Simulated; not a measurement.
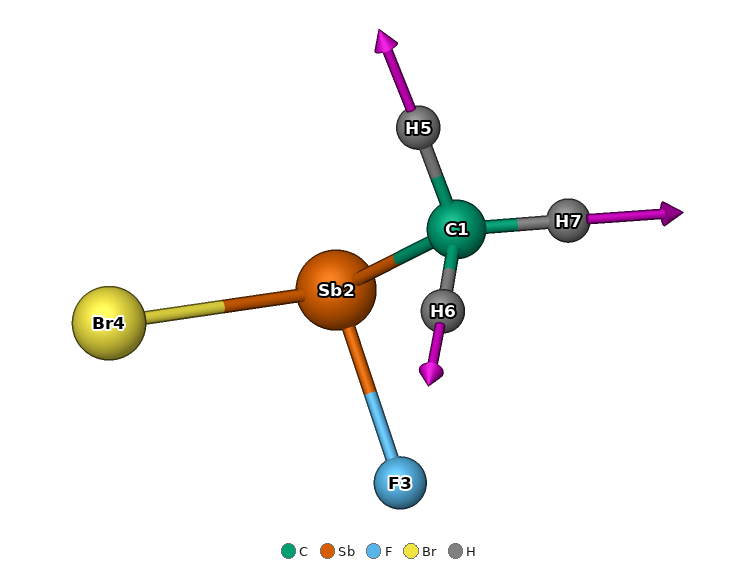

The arrows show one normal mode. Harmonic vibrations computed with RKS PBE0-D4/def2-TZVP, core potentials on Sb at a stationary point of the same level.

**What kind of motion is it?**

Mostly in-phase stretching of 3 C–H bonds.

**At what wavenumber does it lie?**

3059 cm⁻¹; it is mode 13 of 15 counted from the lowest.

Timing: the PBE0-D4/def2-TZVP vibrational analysis behind this (7 atoms in its input) took 1.7 min (wall time) on 4 threads (processor not recorded). The program was a development build.
